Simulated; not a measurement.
**Run report: C$_{2}$H$_{4}$BCl, molecular dynamics (part 1 of 4)**

The run: molecular dynamics of C$_{2}$H$_{4}$BCl. Method and program: RKS PBE0-D4/def2-mTZVP.

It belongs to a series of runs on one base structure; here: dynamics from the highest image of the converged band. Figures and captions count atoms from 1; the log counts them from 0 in places.

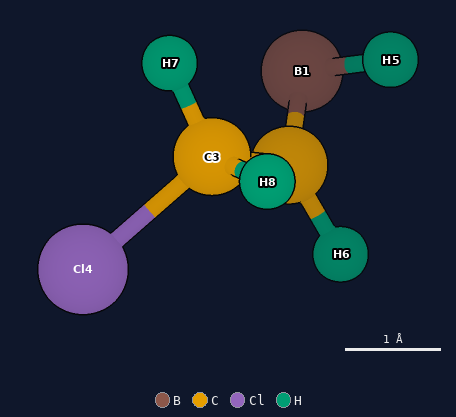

*The input geometry (ball-and-stick view, seen at a tilt; atoms are numbered from 1 in the order of the input).*

## The input
```yaml
crystal:
  periodic: [false, false, false]
  atoms:
    - { symbol: B, position_ang: [-1.076817, 0.935846, -1.243228] }
    - { symbol: C, position_ang: [-0.090856, 0.046022, -0.671188] }
    - { symbol: C, position_ang: [0.14204, -0.25999, 0.768755] }
    - { symbol: Cl, position_ang: [-0.309662, -1.978916, 1.087029] }
    - { symbol: H, position_ang: [0.060266, 1.543527, -1.025369] }
    - { symbol: H, position_ang: [0.552725, -0.481886, -1.381115] }
    - { symbol: H, position_ang: [-0.468849, 0.355689, 1.425401] }
    - { symbol: H, position_ang: [1.191145, -0.160289, 1.039714] }
basis:
  gaussian: { orbitals: def2-mTZVP }
hamiltonian:
  xc: pbe0
  dispersion: d4
md:
  timestep: 0.5
  n_steps: 200
  ensemble: nve
  temperature: 300.0
  initial_velocities: maxwell_boltzmann
  seed: 4245
```

Run on 2 threads of Intel Xeon (Granite Rapids), 16 GiB of memory available, shared host.

Command:
```bash
dft run input.yaml --threads 2 --pin off --max-ram 3072MiB --backend cpu --events-out ev --progress --plain --runs-dir out
```

## Output
```
Engine: dft, x86_64-unknown-linux-gnu
Functional definition: PBE0
  parameter a = 0.25
  parameter kappa = 0.804
  parameter beta = 0.06672455060314922
  exchange = (1 - a)*pbe_x(kappa = kappa, mu = beta*pi^2/3) + a*exact_x
  correlation = pbe_c(beta = beta)
920 factors; integrals over basis functions are off by at most 5.1e-4 eV
mean field evaluation 1: about -15321.2654 eV, gradient 4.8e1 eV
mean field evaluation 2: about -15315.9135 eV, gradient 6.4e1 eV
mean field evaluation 4: about -15326.8340 eV, gradient 3.1e0 eV
mean field evaluation 8: about -15326.9324 eV, gradient 2.2e-1 eV
mean field evaluation 16: about -15326.9325 eV, gradient 5.2e-5 eV
mean field -15326.93253717 eV, -563.2543817732 hartree, gradient 5.2e-5 eV, S^2 0.000000; 0 other end points of the search recorded, 0 dependent functions left out
the calculation of the forces begins
reference -15326.93256681 eV, -563.2543828621 hartree; 19, 19 occupied and 72, 72 virtual orbitals, 920 factors
md step     0: t =     0.00 fs  T =   300.0 K  F+E_penalty+E_count = -15327.06354921 eV  E_kin = 0.232668 eV  conserved = -15326.83088121 eV  (27 SCF iters)
these checks for a lower state are left out or cut short: starts, cluster_reference, orbital_swaps, neighbouring_geometries, increment
920 factors; integrals over basis functions are off by at most 5.1e-4 eV
mean field -15326.92656457 eV, -563.2541622841 hartree, gradient 1.1e-5 eV, S^2 0.000000; 0 other end points of the search recorded, 0 dependent functions left out
the calculation of the forces begins
reference -15326.92659422 eV, -563.2541633735 hartree; 19, 19 occupied and 72, 72 virtual orbitals, 920 factors
md step     1: t =     0.50 fs  T =   292.4 K  F+E_penalty+E_count = -15327.05757098 eV  E_kin = 0.226777 eV  conserved = -15326.83079356 eV  (32 SCF iters, 3 dispersion substeps)
[... from here on the SCF iterations and repeated set-up lines of each step are left out, up to the last step ...]
md step     2: t =     1.00 fs  T =   271.5 K  F+E_penalty+E_count = -15327.04109794 eV  E_kin = 0.210591 eV  conserved = -15326.83050737 eV  (32 SCF iters, 3 dispersion substeps)
md step     3: t =     1.50 fs  T =   243.1 K  F+E_penalty+E_count = -15327.01866849 eV  E_kin = 0.188553 eV  conserved = -15326.83011520 eV  (32 SCF iters, 3 dispersion substeps)
md step     4: t =     2.00 fs  T =   214.9 K  F+E_penalty+E_count = -15326.99642005 eV  E_kin = 0.166656 eV  conserved = -15326.82976408 eV  (26 SCF iters, 3 dispersion substeps)
md step     5: t =     2.50 fs  T =   193.7 K  F+E_penalty+E_count = -15326.97982311 eV  E_kin = 0.150233 eV  conserved = -15326.82959000 eV  (25 SCF iters, 3 dispersion substeps)
md step     6: t =     3.00 fs  T =   183.0 K  F+E_penalty+E_count = -15326.97160941 eV  E_kin = 0.141964 eV  conserved = -15326.82964513 eV  (25 SCF iters, 3 dispersion substeps)
md step     7: t =     3.50 fs  T =   181.9 K  F+E_penalty+E_count = -15326.97096664 eV  E_kin = 0.141094 eV  conserved = -15326.82987286 eV  (25 SCF iters, 3 dispersion substeps)
md step     8: t =     4.00 fs  T =   186.0 K  F+E_penalty+E_count = -15326.97437026 eV  E_kin = 0.144220 eV  conserved = -15326.83015041 eV  (26 SCF iters, 3 dispersion substeps)
md step     9: t =     4.50 fs  T =   189.6 K  F+E_penalty+E_count = -15326.97744134 eV  E_kin = 0.147081 eV  conserved = -15326.83036025 eV  (26 SCF iters, 3 dispersion substeps)
md step    10: t =     5.00 fs  T =   188.7 K  F+E_penalty+E_count = -15326.97677762 eV  E_kin = 0.146340 eV  conserved = -15326.83043769 eV  (32 SCF iters, 3 dispersion substeps)
md step    11: t =     5.50 fs  T =   181.4 K  F+E_penalty+E_count = -15326.97102446 eV  E_kin = 0.140650 eV  conserved = -15326.83037439 eV  (32 SCF iters, 3 dispersion substeps)
md step    12: t =     6.00 fs  T =   168.7 K  F+E_penalty+E_count = -15326.96106972 eV  E_kin = 0.130870 eV  conserved = -15326.83019993 eV  (26 SCF iters, 3 dispersion substeps)
md step    13: t =     6.50 fs  T =   154.3 K  F+E_penalty+E_count = -15326.94960899 eV  E_kin = 0.119645 eV  conserved = -15326.82996394 eV  (26 SCF iters, 3 dispersion substeps)
md step    14: t =     7.00 fs  T =   142.6 K  F+E_penalty+E_count = -15326.94035044 eV  E_kin = 0.110622 eV  conserved = -15326.82972798 eV  (25 SCF iters, 3 dispersion substeps)
md step    15: t =     7.50 fs  T =   138.5 K  F+E_penalty+E_count = -15326.93701015 eV  E_kin = 0.107450 eV  conserved = -15326.82955978 eV  (25 SCF iters, 3 dispersion substeps)
md step    16: t =     8.00 fs  T =   145.3 K  F+E_penalty+E_count = -15326.94222105 eV  E_kin = 0.112701 eV  conserved = -15326.82951972 eV  (25 SCF iters, 3 dispersion substeps)
md step    17: t =     8.50 fs  T =   163.7 K  F+E_penalty+E_count = -15326.95658646 eV  E_kin = 0.126948 eV  conserved = -15326.82963867 eV  (25 SCF iters, 3 dispersion substeps)
md step    18: t =     9.00 fs  T =   191.2 K  F+E_penalty+E_count = -15326.97821845 eV  E_kin = 0.148320 eV  conserved = -15326.82989874 eV  (25 SCF iters, 3 dispersion substeps)
md step    19: t =     9.50 fs  T =   222.8 K  F+E_penalty+E_count = -15327.00304120 eV  E_kin = 0.172810 eV  conserved = -15326.83023157 eV  (27 SCF iters, 3 dispersion substeps)
md step    20: t =    10.00 fs  T =   251.9 K  F+E_penalty+E_count = -15327.02587961 eV  E_kin = 0.195343 eV  conserved = -15326.83053616 eV  (32 SCF iters, 3 dispersion substeps)
md step    21: t =    10.50 fs  T =   272.5 K  F+E_penalty+E_count = -15327.04204827 eV  E_kin = 0.211339 eV  conserved = -15326.83070880 eV  (32 SCF iters, 3 dispersion substeps)
md step    22: t =    11.00 fs  T =   281.5 K  F+E_penalty+E_count = -15327.04896317 eV  E_kin = 0.218286 eV  conserved = -15326.83067741 eV  (32 SCF iters, 3 dispersion substeps)
md step    23: t =    11.50 fs  T =   279.6 K  F+E_penalty+E_count = -15327.04724189 eV  E_kin = 0.216810 eV  conserved = -15326.83043192 eV  (32 SCF iters, 3 dispersion substeps)
md step    24: t =    12.00 fs  T =   271.8 K  F+E_penalty+E_count = -15327.04081603 eV  E_kin = 0.210773 eV  conserved = -15326.83004301 eV  (31 SCF iters, 3 dispersion substeps)
md step    25: t =    12.50 fs  T =   265.8 K  F+E_penalty+E_count = -15327.03579750 eV  E_kin = 0.206149 eV  conserved = -15326.82964885 eV  (32 SCF iters, 3 dispersion substeps)
md step    26: t =    13.00 fs  T =   269.4 K  F+E_penalty+E_count = -15327.03834105 eV  E_kin = 0.208943 eV  conserved = -15326.82939796 eV  (26 SCF iters, 3 dispersion substeps)
md step    27: t =    13.50 fs  T =   287.6 K  F+E_penalty+E_count = -15327.05238403 eV  E_kin = 0.223012 eV  conserved = -15326.82937155 eV  (26 SCF iters, 3 dispersion substeps)
md step    28: t =    14.00 fs  T =   320.9 K  F+E_penalty+E_count = -15327.07840931 eV  E_kin = 0.248868 eV  conserved = -15326.82954150 eV  (32 SCF iters, 3 dispersion substeps)
md step    29: t =    14.50 fs  T =   366.3 K  F+E_penalty+E_count = -15327.11385407 eV  E_kin = 0.284058 eV  conserved = -15326.82979621 eV  (32 SCF iters, 3 dispersion substeps)
md step    30: t =    15.00 fs  T =   418.8 K  F+E_penalty+E_count = -15327.15479612 eV  E_kin = 0.324786 eV  conserved = -15326.83000986 eV  (31 SCF iters, 3 dispersion substeps)
md step    31: t =    15.50 fs  T =   474.2 K  F+E_penalty+E_count = -15327.19790750 eV  E_kin = 0.367808 eV  conserved = -15326.83009908 eV  (32 SCF iters, 3 dispersion substeps)
md step    32: t =    16.00 fs  T =   530.9 K  F+E_penalty+E_count = -15327.24180539 eV  E_kin = 0.411765 eV  conserved = -15326.83004000 eV  (32 SCF iters, 3 dispersion substeps)
md step    33: t =    16.50 fs  T =   590.1 K  F+E_penalty+E_count = -15327.28749605 eV  E_kin = 0.457640 eV  conserved = -15326.82985614 eV  (32 SCF iters, 3 dispersion substeps)
md step    34: t =    17.00 fs  T =   655.6 K  F+E_penalty+E_count = -15327.33804644 eV  E_kin = 0.508444 eV  conserved = -15326.82960263 eV  (31 SCF iters, 3 dispersion substeps)
md step    35: t =    17.50 fs  T =   732.8 K  F+E_penalty+E_count = -15327.39771658 eV  E_kin = 0.568360 eV  conserved = -15326.82935617 eV  (31 SCF iters, 3 dispersion substeps)
md step    36: t =    18.00 fs  T =   827.2 K  F+E_penalty+E_count = -15327.47073087 eV  E_kin = 0.641527 eV  conserved = -15326.82920434 eV  (31 SCF iters, 3 dispersion substeps)
md step    37: t =    18.50 fs  T =   942.1 K  F+E_penalty+E_count = -15327.55988771 eV  E_kin = 0.730663 eV  conserved = -15326.82922443 eV  (28 SCF iters, 3 dispersion substeps)
md step    38: t =    19.00 fs  T =  1077.8 K  F+E_penalty+E_count = -15327.66535575 eV  E_kin = 0.835902 eV  conserved = -15326.82945353 eV  (31 SCF iters, 3 dispersion substeps)
md step    39: t =    19.50 fs  T =  1230.4 K  F+E_penalty+E_count = -15327.78411215 eV  E_kin = 0.954245 eV  conserved = -15326.82986698 eV  (31 SCF iters, 3 dispersion substeps)
md step    40: t =    20.00 fs  T =  1392.5 K  F+E_penalty+E_count = -15327.91034337 eV  E_kin = 1.079963 eV  conserved = -15326.83038034 eV  (31 SCF iters, 3 dispersion substeps)
md step    41: t =    20.50 fs  T =  1554.9 K  F+E_penalty+E_count = -15328.03676555 eV  E_kin = 1.205888 eV  conserved = -15326.83087738 eV  (31 SCF iters, 3 dispersion substeps)
md step    42: t =    21.00 fs  T =  1708.7 K  F+E_penalty+E_count = -15328.15643945 eV  E_kin = 1.325191 eV  conserved = -15326.83124798 eV  (31 SCF iters, 3 dispersion substeps)
md step    43: t =    21.50 fs  T =  1847.8 K  F+E_penalty+E_count = -15328.26448336 eV  E_kin = 1.433060 eV  conserved = -15326.83142349 eV  (31 SCF iters, 3 dispersion substeps)
md step    44: t =    22.00 fs  T =  1969.8 K  F+E_penalty+E_count = -15328.35912627 eV  E_kin = 1.527725 eV  conserved = -15326.83140160 eV  (31 SCF iters, 3 dispersion substeps)
md step    45: t =    22.50 fs  T =  2076.5 K  F+E_penalty+E_count = -15328.44171195 eV  E_kin = 1.610458 eV  conserved = -15326.83125395 eV  (31 SCF iters, 3 dispersion substeps)
md step    46: t =    23.00 fs  T =  2171.9 K  F+E_penalty+E_count = -15328.51556437 eV  E_kin = 1.684463 eV  conserved = -15326.83110186 eV  (31 SCF iters, 3 dispersion substeps)
md step    47: t =    23.50 fs  T =  2260.4 K  F+E_penalty+E_count = -15328.58411083 eV  E_kin = 1.753051 eV  conserved = -15326.83105973 eV  (31 SCF iters, 3 dispersion substeps)
md step    48: t =    24.00 fs  T =  2344.0 K  F+E_penalty+E_count = -15328.64911127 eV  E_kin = 1.817934 eV  conserved = -15326.83117682 eV  (32 SCF iters, 3 dispersion substeps)
md step    49: t =    24.50 fs  T =  2422.1 K  F+E_penalty+E_count = -15328.70986891 eV  E_kin = 1.878454 eV  conserved = -15326.83141509 eV  (32 SCF iters, 3 dispersion substeps)
md step    50: t =    25.00 fs  T =  2491.2 K  F+E_penalty+E_count = -15328.76374936 eV  E_kin = 1.932067 eV  conserved = -15326.83168193 eV  (32 SCF iters, 3 dispersion substeps)
md step    51: t =    25.50 fs  T =  2547.4 K  F+E_penalty+E_count = -15328.80754629 eV  E_kin = 1.975660 eV  conserved = -15326.83188601 eV  (32 SCF iters, 3 dispersion substeps)
md step    52: t =    26.00 fs  T =  2587.7 K  F+E_penalty+E_count = -15328.83887785 eV  E_kin = 2.006903 eV  conserved = -15326.83197491 eV  (32 SCF iters, 3 dispersion substeps)
md step    53: t =    26.50 fs  T =  2611.1 K  F+E_penalty+E_count = -15328.85703252 eV  E_kin = 2.025092 eV  conserved = -15326.83194022 eV  (33 SCF iters, 3 dispersion substeps)
md step    54: t =    27.00 fs  T =  2619.2 K  F+E_penalty+E_count = -15328.86314827 eV  E_kin = 2.031346 eV  conserved = -15326.83180224 eV  (33 SCF iters, 3 dispersion substeps)
md step    55: t =    27.50 fs  T =  2615.3 K  F+E_penalty+E_count = -15328.85991913 eV  E_kin = 2.028323 eV  conserved = -15326.83159591 eV  (27 SCF iters, 3 dispersion substeps)
md step    56: t =    28.00 fs  T =  2604.1 K  F+E_penalty+E_count = -15328.85103356 eV  E_kin = 2.019668 eV  conserved = -15326.83136594 eV  (33 SCF iters, 3 dispersion substeps)
md step    57: t =    28.50 fs  T =  2590.7 K  F+E_penalty+E_count = -15328.84043629 eV  E_kin = 2.009271 eV  conserved = -15326.83116523 eV  (33 SCF iters, 3 dispersion substeps)
md step    58: t =    29.00 fs  T =  2579.3 K  F+E_penalty+E_count = -15328.83145509 eV  E_kin = 2.000404 eV  conserved = -15326.83105093 eV  (32 SCF iters, 3 dispersion substeps)
md step    59: t =    29.50 fs  T =  2572.1 K  F+E_penalty+E_count = -15328.82588767 eV  E_kin = 1.994819 eV  conserved = -15326.83106891 eV  (31 SCF iters, 3 dispersion substeps)
md step    60: t =    30.00 fs  T =  2568.6 K  F+E_penalty+E_count = -15328.82330466 eV  E_kin = 1.992075 eV  conserved = -15326.83122948 eV  (31 SCF iters, 3 dispersion substeps)
md step    61: t =    30.50 fs  T =  2565.1 K  F+E_penalty+E_count = -15328.82091816 eV  E_kin = 1.989424 eV  conserved = -15326.83149415 eV  (31 SCF iters, 3 dispersion substeps)
md step    62: t =    31.00 fs  T =  2556.1 K  F+E_penalty+E_count = -15328.81421211 eV  E_kin = 1.982431 eV  conserved = -15326.83178091 eV  (31 SCF iters, 3 dispersion substeps)
md step    63: t =    31.50 fs  T =  2535.3 K  F+E_penalty+E_count = -15328.79823573 eV  E_kin = 1.966246 eV  conserved = -15326.83198980 eV  (31 SCF iters, 3 dispersion substeps)
md step    64: t =    32.00 fs  T =  2497.7 K  F+E_penalty+E_count = -15328.76915511 eV  E_kin = 1.937115 eV  conserved = -15326.83204023 eV  (31 SCF iters, 3 dispersion substeps)
md step    65: t =    32.50 fs  T =  2441.6 K  F+E_penalty+E_count = -15328.72549671 eV  E_kin = 1.893594 eV  conserved = -15326.83190294 eV  (31 SCF iters, 3 dispersion substeps)
md step    66: t =    33.00 fs  T =  2368.6 K  F+E_penalty+E_count = -15328.66858349 eV  E_kin = 1.836964 eV  conserved = -15326.83161959 eV  (32 SCF iters, 3 dispersion substeps)
md step    67: t =    33.50 fs  T =  2283.0 K  F+E_penalty+E_count = -15328.60188993 eV  E_kin = 1.770598 eV  conserved = -15326.83129173 eV  (32 SCF iters, 3 dispersion substeps)
md step    68: t =    34.00 fs  T =  2190.0 K  F+E_penalty+E_count = -15328.52950227 eV  E_kin = 1.698467 eV  conserved = -15326.83103531 eV  (31 SCF iters, 3 dispersion substeps)
md step    69: t =    34.50 fs  T =  2093.3 K  F+E_penalty+E_count = -15328.45437773 eV  E_kin = 1.623456 eV  conserved = -15326.83092172 eV  (32 SCF iters, 3 dispersion substeps)
md step    70: t =    35.00 fs  T =  1993.8 K  F+E_penalty+E_count = -15328.37728283 eV  E_kin = 1.546342 eV  conserved = -15326.83094099 eV  (31 SCF iters, 3 dispersion substeps)
md step    71: t =    35.50 fs  T =  1890.1 K  F+E_penalty+E_count = -15328.29693738 eV  E_kin = 1.465918 eV  conserved = -15326.83101895 eV  (32 SCF iters, 3 dispersion substeps)
md step    72: t =    36.00 fs  T =  1779.5 K  F+E_penalty+E_count = -15328.21114082 eV  E_kin = 1.380076 eV  conserved = -15326.83106490 eV  (31 SCF iters, 3 dispersion substeps)
md step    73: t =    36.50 fs  T =  1659.7 K  F+E_penalty+E_count = -15328.11817853 eV  E_kin = 1.287163 eV  conserved = -15326.83101524 eV  (29 SCF iters, 3 dispersion substeps)
md step    74: t =    37.00 fs  T =  1530.5 K  F+E_penalty+E_count = -15328.01785528 eV  E_kin = 1.187008 eV  conserved = -15326.83084751 eV  (31 SCF iters, 3 dispersion substeps)
md step    75: t =    37.50 fs  T =  1394.3 K  F+E_penalty+E_count = -15327.91190590 eV  E_kin = 1.081333 eV  conserved = -15326.83057257 eV  (31 SCF iters, 3 dispersion substeps)
md step    76: t =    38.00 fs  T =  1255.4 K  F+E_penalty+E_count = -15327.80386162 eV  E_kin = 0.973637 eV  conserved = -15326.83022429 eV  (31 SCF iters, 3 dispersion substeps)
md step    77: t =    38.50 fs  T =  1120.0 K  F+E_penalty+E_count = -15327.69852014 eV  E_kin = 0.868666 eV  conserved = -15326.82985445 eV  (31 SCF iters, 3 dispersion substeps)
md step    78: t =    39.00 fs  T =   994.9 K  F+E_penalty+E_count = -15327.60110860 eV  E_kin = 0.771578 eV  conserved = -15326.82953016 eV  (31 SCF iters, 3 dispersion substeps)
md step    79: t =    39.50 fs  T =   885.7 K  F+E_penalty+E_count = -15327.51620454 eV  E_kin = 0.686880 eV  conserved = -15326.82932417 eV  (31 SCF iters, 3 dispersion substeps)
md step    80: t =    40.00 fs  T =   795.9 K  F+E_penalty+E_count = -15327.44659274 eV  E_kin = 0.617301 eV  conserved = -15326.82929206 eV  (31 SCF iters, 3 dispersion substeps)
md step    81: t =    40.50 fs  T =   725.9 K  F+E_penalty+E_count = -15327.39241519 eV  E_kin = 0.562971 eV  conserved = -15326.82944454 eV  (31 SCF iters, 3 dispersion substeps)
md step    82: t =    41.00 fs  T =   672.2 K  F+E_penalty+E_count = -15327.35102780 eV  E_kin = 0.521295 eV  conserved = -15326.82973264 eV  (31 SCF iters, 3 dispersion substeps)
md step    83: t =    41.50 fs  T =   628.9 K  F+E_penalty+E_count = -15327.31777354 eV  E_kin = 0.487715 eV  conserved = -15326.83005845 eV  (32 SCF iters, 3 dispersion substeps)
md step    84: t =    42.00 fs  T =   589.5 K  F+E_penalty+E_count = -15327.28749782 eV  E_kin = 0.457189 eV  conserved = -15326.83030848 eV  (32 SCF iters, 3 dispersion substeps)
md step    85: t =    42.50 fs  T =   549.1 K  F+E_penalty+E_count = -15327.25629257 eV  E_kin = 0.425898 eV  conserved = -15326.83039503 eV  (32 SCF iters, 3 dispersion substeps)
md step    86: t =    43.00 fs  T =   506.1 K  F+E_penalty+E_count = -15327.22282511 eV  E_kin = 0.392533 eV  conserved = -15326.83029224 eV  (32 SCF iters, 3 dispersion substeps)
md step    87: t =    43.50 fs  T =   462.4 K  F+E_penalty+E_count = -15327.18869802 eV  E_kin = 0.358644 eV  conserved = -15326.83005374 eV  (32 SCF iters, 3 dispersion substeps)
md step    88: t =    44.00 fs  T =   422.7 K  F+E_penalty+E_count = -15327.15759070 eV  E_kin = 0.327794 eV  conserved = -15326.82979656 eV  (32 SCF iters, 3 dispersion substeps)
md step    89: t =    44.50 fs  T =   391.7 K  F+E_penalty+E_count = -15327.13345278 eV  E_kin = 0.303805 eV  conserved = -15326.82964749 eV  (32 SCF iters, 3 dispersion substeps)
md step    90: t =    45.00 fs  T =   372.5 K  F+E_penalty+E_count = -15327.11857359 eV  E_kin = 0.288898 eV  conserved = -15326.82967541 eV  (26 SCF iters, 3 dispersion substeps)
md step    91: t =    45.50 fs  T =   364.5 K  F+E_penalty+E_count = -15327.11252650 eV  E_kin = 0.282669 eV  conserved = -15326.82985745 eV  (26 SCF iters, 3 dispersion substeps)
md step    92: t =    46.00 fs  T =   364.1 K  F+E_penalty+E_count = -15327.11248822 eV  E_kin = 0.282385 eV  conserved = -15326.83010332 eV  (27 SCF iters, 3 dispersion substeps)
md step    93: t =    46.50 fs  T =   366.5 K  F+E_penalty+E_count = -15327.11458953 eV  E_kin = 0.284276 eV  conserved = -15326.83031329 eV  (32 SCF iters, 3 dispersion substeps)
md step    94: t =    47.00 fs  T =   367.5 K  F+E_penalty+E_count = -15327.11545232 eV  E_kin = 0.285029 eV  conserved = -15326.83042325 eV  (32 SCF iters, 3 dispersion substeps)
md step    95: t =    47.50 fs  T =   364.7 K  F+E_penalty+E_count = -15327.11322779 eV  E_kin = 0.282814 eV  conserved = -15326.83041426 eV  (32 SCF iters, 3 dispersion substeps)
md step    96: t =    48.00 fs  T =   358.0 K  F+E_penalty+E_count = -15327.10795349 eV  E_kin = 0.277655 eV  conserved = -15326.83029827 eV  (32 SCF iters, 3 dispersion substeps)
md step    97: t =    48.50 fs  T =   349.8 K  F+E_penalty+E_count = -15327.10141024 eV  E_kin = 0.271309 eV  conserved = -15326.83010141 eV  (32 SCF iters, 3 dispersion substeps)
md step    98: t =    49.00 fs  T =   344.1 K  F+E_penalty+E_count = -15327.09671317 eV  E_kin = 0.266855 eV  conserved = -15326.82985847 eV  (32 SCF iters, 3 dispersion substeps)
md step    99: t =    49.50 fs  T =   345.7 K  F+E_penalty+E_count = -15327.09773501 eV  E_kin = 0.268120 eV  conserved = -15326.82961512 eV  (32 SCF iters, 3 dispersion substeps)
md step   100: t =    50.00 fs  T =   359.6 K  F+E_penalty+E_count = -15327.10835269 eV  E_kin = 0.278925 eV  conserved = -15326.82942750 eV  (26 SCF iters, 3 dispersion substeps)
```

Cost: the PBE0-D4/def2-mTZVP dynamics run behind this (8 atoms in its input) took 3.8 min on 2 threads of Intel Xeon 6975P-C (Granite Rapids). The machine was shared, so the time is rough. The program was a development build.
